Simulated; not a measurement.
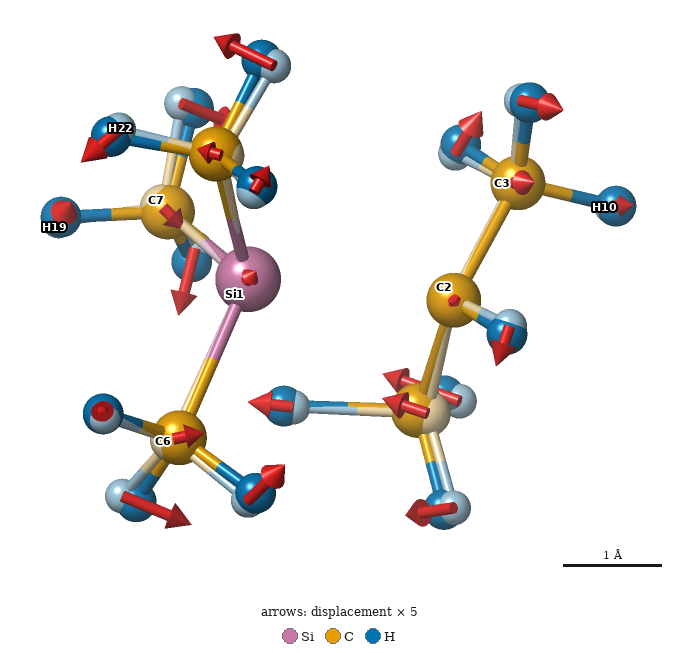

A constrained relaxation of C6H16Si. The starting structure is drawn faded, the final one solid; red arrows show the displacements, 5 times their true length. The two geometries are superimposed by the best rigid fit.

A ball-and-stick model, seen at a tilt.

The reaction that was planned forms Si1–H5 and breaks Si1–C2, C4–H5 (atoms numbered from 1 in input order).

Level of theory: RKS PBE0-D4/def2-SVP. (held fixed: the distance between atoms 1 (Si) and 5 (H), the distance between atoms 1 (Si) and 2 (C), the distance between atoms 4 (C) and 5 (H), counting from 1; force threshold 0.08 eV/Å; at most 120 steps)

Q: Which element moves most?

A: Hydrogen: up to 0.18 Å, against 0.10 Å for carbon.

Q: What happened in the run?

A: The largest move after the best rigid fit is that of an H atom, 0.18 Å. By element the largest moves are H 0.18 Å, C 0.10 Å, Si 0.04 Å. Near-neighbour distances that change, for instance: C–Si 2.650 → 2.594 Å, C–Si 1.920 → 1.896 Å, C–H 1.085 → 1.102 Å. Among the angles between lasting bonds that change: C–C–H 97.1° → 101.1°, H–C–H 108.3° → 105.7°, C–C–C 113.6° → 115.9°. Over 4 accepted moves (5 points after the start) the energy falls by 3.63 kcal/mol. The largest force component left free by the constraints goes from 0.79 to 0.027 eV/Å. The line search rejected the trial step at point 4 of the run, counted from 0.

Timing: the PBE0-D4/def2-SVP run behind this (23 atoms in its input) needed 49 s of wall time on 2 threads (processor not recorded). The command was `dft run in.yaml --threads 2 --pin off --events-out ev --progress --plain --max-ram 31744MiB --backend cpu`. The program was a development build.
